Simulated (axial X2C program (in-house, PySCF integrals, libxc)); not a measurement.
# Relativistic diatomic calculation, with input and output: PdSe⁺

System: PdSe⁺, single determinant with Ω = 3/2.
Method: PBE0, two-component X2C with atomic mean-field Coulomb and Gaunt terms, Pd dyall-cv3z, Se dyall-cv3z (cores contracted) (axial X2C program (in-house, PySCF integrals, libxc)).

## Input
```
{"zs": [46, 34], "q": 1, "bas": ["dyall-cv3z", "dyall-cv3z"], "levels": ["PBE0", "HF", "r2SCAN0"], "cc": true, "r0": 2.24, "thr": -2.0, "nmax": 90, "npts": 10, "nst": 2, "ntry": 6}
```

The line is the task of a batch: nuclear charges, charge, bases, the levels to run, a first guess of the distance and further settings. This report covers PBE0 with spin-orbit coupling. The log is that of the reference distance 2.281 Å.

The run was one of a batch that the task file lists, launched with:
```bash
python <driver script> task.json out
```

## The program's output
```
two-component X2C + atomic mean field  PBE0
basis functions 252  fitting functions 1261  grid points 5801
iter        total energy     max residual
   1      -7468.108809569     1.94e+01
   2      -7470.282033367     1.15e+01
   3      -7471.297754212     1.89e+00
   4      -7471.423906352     9.68e-01
   5      -7471.460074495     6.19e-01
   6      -7471.498252323     2.13e-01
   7      -7471.506182643     1.07e-01
   8      -7471.507720485     5.55e-02
   9      -7471.507892015     1.24e-02
  10      -7471.507959228     6.69e-03
  11      -7471.507971434     3.97e-03
  12      -7471.507973988     1.37e-03
  13      -7471.507974768     1.05e-03
  14      -7471.507975000     4.59e-04
  15      -7471.507975177     3.38e-04
  16      -7471.507975310     2.68e-04
  17      -7471.507975334     3.04e-04
  18      -7471.507975344     5.01e-05
  19      -7471.507975347     7.76e-05
  20      -7471.507975347     2.06e-05
  21      -7471.507975348     1.67e-05
converged
one-electron -11034.06436281  Coulomb 3436.26577656  exact exchange -57.32582906  xc functional -175.70670848  nuclear repulsion 362.83785966  atomic mean-field constant -3.51471120
```

## The points of the curve

```
R (Å)   E (hartree)  dipole (D; origin at the first atom, positive when the second is positive)  highest filled (eV)  lowest empty (eV)
2.144  −7471.503971                                                                        3.13               −13.84             −10.41
2.213  −7471.507292                                                                        3.32               −13.83             −10.34
2.281  −7471.507975                                                                        3.52               −13.83             −10.25
2.361  −7471.506539                                                                        3.75               −13.83             −10.23
2.441  −7471.503575                                                                        3.98               −13.81             −10.21
```

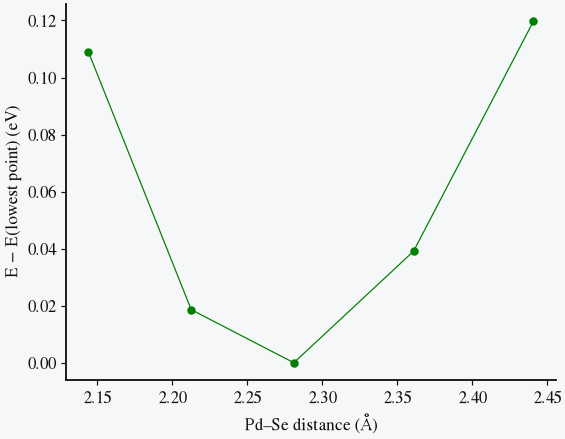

Figure 1. Energy at 5 bond lengths, for one set of occupations held fixed; the line joins the points. A polynomial of degree 3 through 5 points gives rₑ = 2.269 Å, ωₑ = 258.5 cm⁻¹ and Bₑ = 0.07191 cm⁻¹. The minimum lies 2.53 eV below Pd⁺ + Se, each computed as one determinant at the same level.

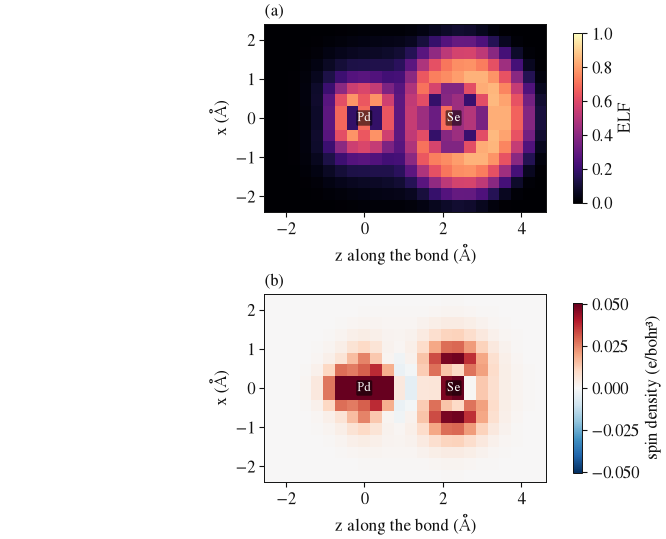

Figure 2. (a) electron localisation function; (b) spin density, in a plane that holds the axis, at 2.28 Å, on points 0.3 Å apart (one half computed, the other mirrored); the structure near the nuclei is finer than these points.

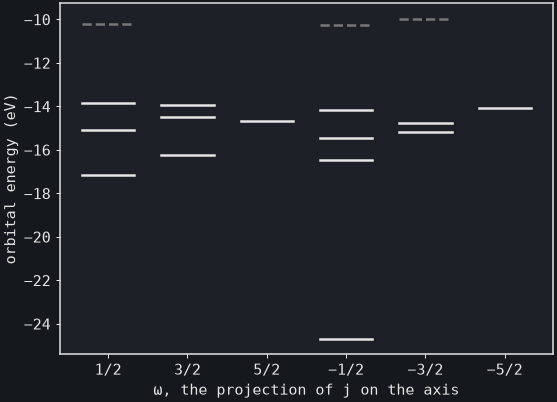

Figure 3. Orbital energies near the frontier at 2.28 Å, filled (solid) and empty (dashed). The highest filled spinor (1/2; 44 % Se p, 36 % Pd d) lies at −13.83 eV, the lowest empty one (−1/2; 51 % Pd d, 27 % Se p) at −10.25 eV.

## Summary

```tsv
quantity	value
outcome	converged
bond length rₑ	2.269 Å
ωₑ	258.5 cm⁻¹
energy at the minimum	−7471.50801 hartree
depth below the fragments	2.53 eV
hardware	1 thread of Arm Neoverse V1, 24 GiB of memory available, shared host
wall time	21 s
peak memory	1 GiB
```

## Remarks

Limits: 5 of the 10 points asked for were kept.
